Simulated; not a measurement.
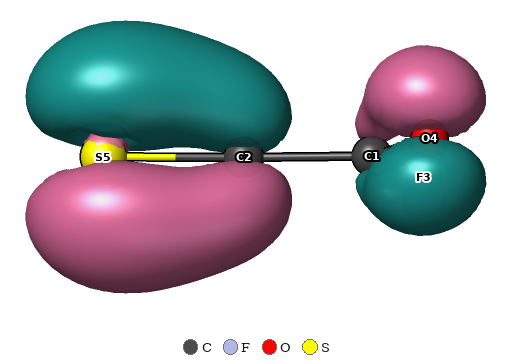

Figure 1: C₂FOS (doublet). The HOMO−1 (β) at ±0.15 Å⁻³ᐟ² (teal and pink are the two phases), seen from one side.

Geometry: PBE0-D3(BJ)/def2-SVP.

Level of theory: isolated molecule in a Gaussian basis; Kohn-Sham density functional theory, functional PBE0.

```yaml
atoms:
  - { symbol: C, position_ang: [-1.1402, -0.1513, 0.7438] }
  - { symbol: C, position_ang: [0.1784, -0.3441, 1.1876] }
  - { symbol: F, position_ang: [-1.8744, -1.2649, 0.8477] }
  - { symbol: O, position_ang: [-1.5799, 0.8784, 0.3182] }
  - { symbol: S, position_ang: [1.6435, -0.4482, 1.6505] }
```

### What is the character of this orbital?

By Hirshfeld shares it lies mainly on S5 (50 %), C2 (20 %) and O4 (20 %); it changes sign across the molecular plane (π type); π-bonding across C2–S5. Its energy is −9.80 eV.

Run time: the run behind this (5 atoms in its input) needed 16 s of wall time on one thread of Arm Neoverse V2. The host was shared, so the time is rough. The program was a development build.
